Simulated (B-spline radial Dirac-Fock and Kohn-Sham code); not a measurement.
The dubnium atom. Computed with a radial B-spline solver: Dirac partial waves in the static Dirac–Fock field with Furness–McCarthy exchange, no polarisation or absorption.

What should this plot look like? Integrated elastic and transport cross sections for electrons against energy.

The elastic and first transport cross sections are 51.9 and 11.4 bohr² at 50.0 eV, 7.28 and 1.03 bohr² at 3.00 keV and 0.651 and 0.00173 bohr² at 300 keV. Their ratio goes from 4.5 through a lowest value of 2.1 at 200 eV and then grows to 380 as the scattering turns forward. The model is rough under about 200 eV.

Here it is:

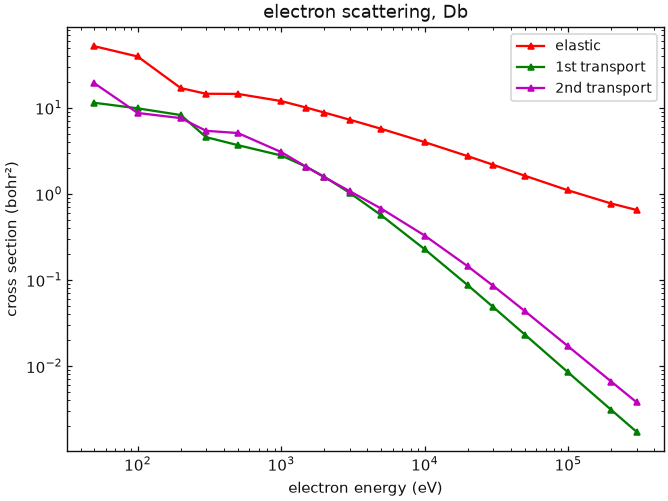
